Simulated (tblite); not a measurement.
## C4H12MoO: nudged elastic band

C4H12MoO, SMILES [CH3][Mo]([CH3])([CH3])([CH3])=[O], computed with GFN2-xTB climbing-image nudged elastic band, gas phase (tblite 0.8.0).

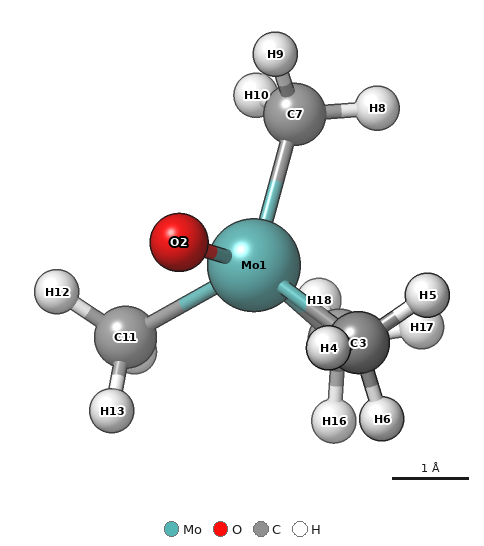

*The structure (ball-and-stick view, seen at a tilt; atoms are numbered from 1 in the order of the input). Sticks mark near contacts.*

### Input file
```
{"job": {"xc": "GFN2-xTB", "basis": "xTB", "kind": "neb"}, "charge": 0, "multiplicity": 1}
Mo     0.011129     0.339735     0.415451
O      0.024683     1.110141     1.862211
C      1.877520    -0.637378     0.948417
H      2.186102    -0.399945     1.971269
H      2.644413    -0.226701     0.271879
H      1.894028    -1.725202     0.841028
C      0.143114     1.988226    -0.951545
H      0.886998     1.793775    -1.744444
H      0.404783     2.951187    -0.501403
H     -0.830363     2.132693    -1.454681
C     -1.959990    -0.415451     0.927545
H     -2.568391     0.380042     1.374134
H     -1.842378    -1.192861     1.694000
H     -2.529575    -0.853378     0.101948
C     -0.067455    -1.166716    -1.087715
H     -0.320886    -2.222264    -0.923515
H      0.871692    -1.205000    -1.671864
H     -0.834788    -0.814179    -1.810525
```

The first line tells a small driver script what to run in tblite; the rest is the geometry in Å.

Hardware: 1 CPU thread, shared host.

Launch command:
```bash
OMP_NUM_THREADS=1 python <driver script> task.json out
```

### Log
```
image   E - E0 / eV
  0       0.0000
  1       0.0128
  2       0.0213
  3       0.0145
  4       0.0073
  5       0.0027
  6       0.0001
```

### Key numbers

| quantity | value |
| --- | --- |
| outcome | converged |
| forward barrier | 0.021 eV |
| wall time | 2 s |
| peak memory | 0.18 GiB |

Hardware used: one thread of Arm Neoverse N1. The machine was shared with other jobs.
